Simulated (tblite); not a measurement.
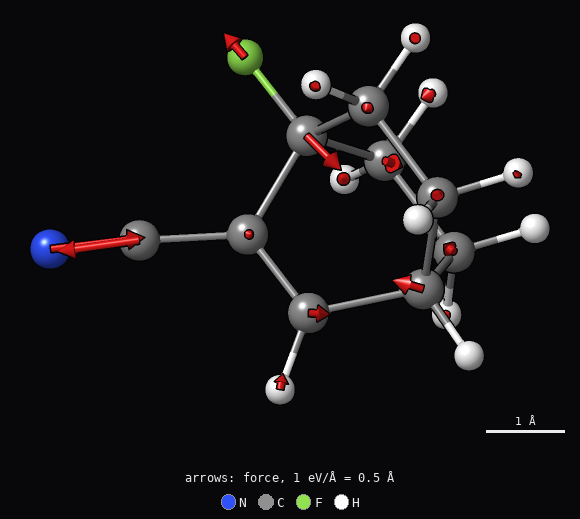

Starting geometry of C₉H₁₀FN with the computed forces as red arrows. A ball-and-stick model, seen at a tilt.

These are results of tblite 0.8.0, GFN2-xTB geometry optimisation, gas phase, not measurements. 

What follows when this structure is relaxed?

It isn't relaxed: the largest force vector, on the N atom, is 2.52 eV/Å. The final displacements follow the starting forces only in part (cosine between the two patterns 0.40). Over 24 geometry steps the energy falls by 0.128 eV. The largest move after the best rigid fit is that of the N atom, 0.078 Å. By element the largest moves are N 0.078 Å, H 0.053 Å, C 0.038 Å, F 0.014 Å. Among the contacts that change: C–F 1.346 → 1.380 Å, C–C 1.524 → 1.490 Å, C–N 1.168 → 1.147 Å, C–C 1.553 → 1.534 Å. Bond angles that change, for instance: C–C–H 111.1° → 108.3°, H–C–H 105.3° → 107.8°, N–C–C 177.4° → 179.8°.

Time and hardware: the GFN2-xTB geometry optimisation behind this (21 atoms in its input) took 0.21 s of wall time on one thread of Arm Neoverse V1, with a peak memory of 0.18 GiB. The host was shared, so the time is rough.
